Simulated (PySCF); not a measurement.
```xyz
6
charge 0, multiplicity 1
Cl    2.1193    0.3473   -0.0009
C     0.5557   -0.3678    0.0012
C    -0.5557    0.3678   -0.0012
Cl   -2.1193   -0.3473    0.0009
H     0.5460   -1.4600    0.0047
H    -0.5460    1.4600   -0.0047
```

What structure does this define?

The molecule is C₂H₂Cl₂. As SMILES it reads `Cl/C=C/Cl`. It has no ring. Among its groups: alkene, C–Cl bond. All atoms lie on one plane. Coordination: 2 C trigonal planar.

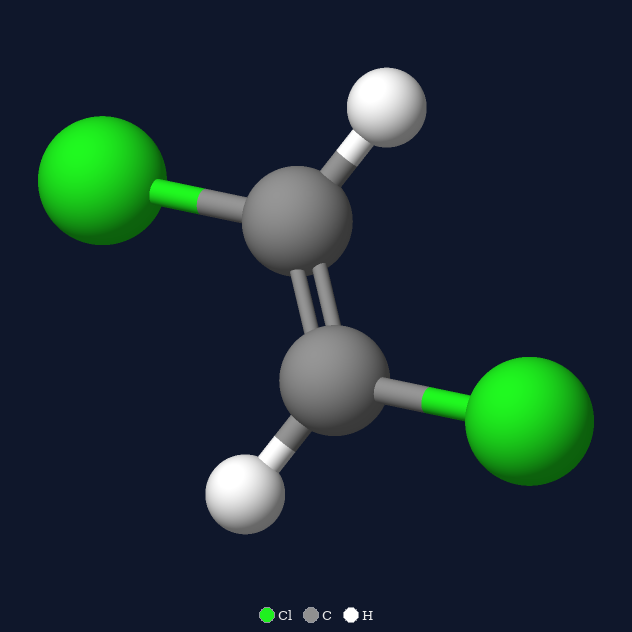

The picture comes from a calculation with PySCF.

The TDDFT wB97X-D/def2-SVPD run behind this (6 atoms in its input) took 10 s of wall time on one thread of Arm Neoverse V2, with a peak memory of 0.48 GiB. The host was shared with other jobs.
